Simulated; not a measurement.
# 2H-WTe₂ 4 layers, 2H (AA'): how its atoms lie

2H-WTe₂ 4 layers, 2H (AA'); a = 3.503 Å in the plane. This is the relaxed structure, by PBE with D3(BJ) dispersion.

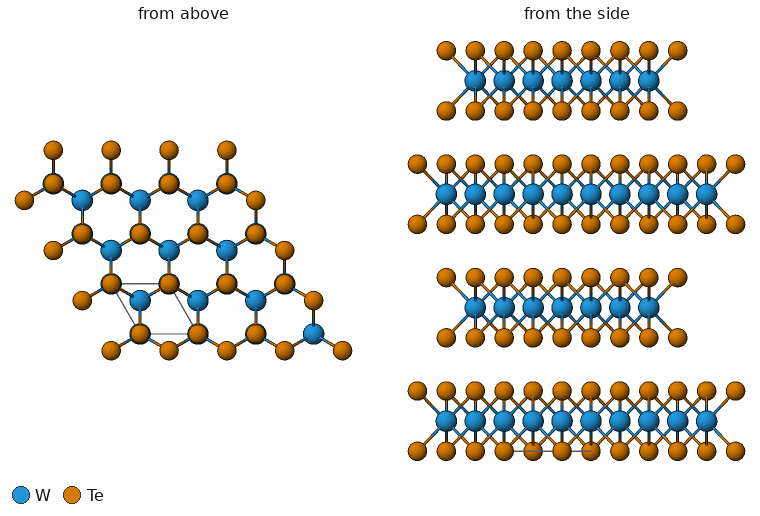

Four layers lie on one another. The gap between them, from the highest nuclei of one to the lowest of the next, measures 3.22 Å, and no bonds cross it. The closest atoms on its two sides are 3.80 Å apart. Around each W lie six Te, at the corners of a trigonal prism, 2.72–2.73 Å away. Seen from above, the lower neighbours of W hide right under the upper ones, as in any trigonal prism that stands upright.

The run (cell relaxation, PBE-D3(BJ), Te2W, 12 atoms, k-mesh 12×12×1, cutoff 420 eV) took 4.9 min on 4 threads of Intel Xeon Platinum 8375C at 2.90GHz (Ice Lake), shared host.
